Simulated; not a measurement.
# Puckered GeSe bilayer from above and from the side

Puckered GeSe bilayer; a = 4.316 Å and b = 3.930 Å in the plane. The picture shows the structure after relaxing cell and atoms with PBE with D3(BJ) dispersion.

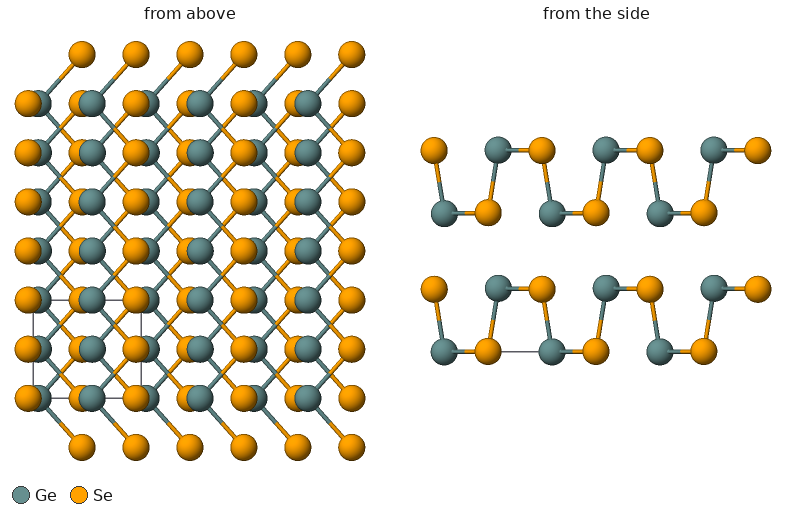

Two layers lie on one another. The gap between them, from the highest nuclei of one to the lowest of the next, measures 2.98 Å, and no bonds cross it. The closest atoms on its two sides are 3.63 Å apart. Each Ge has three Se neighbours, 2.54–2.63 Å away.

The run (cell relaxation, PBE-D3(BJ), GeSe, 8 atoms, k-mesh 8×8×1, cutoff 420 eV) took 2.7 min on 4 threads of Intel Xeon 6975P-C (Granite Rapids), shared host.
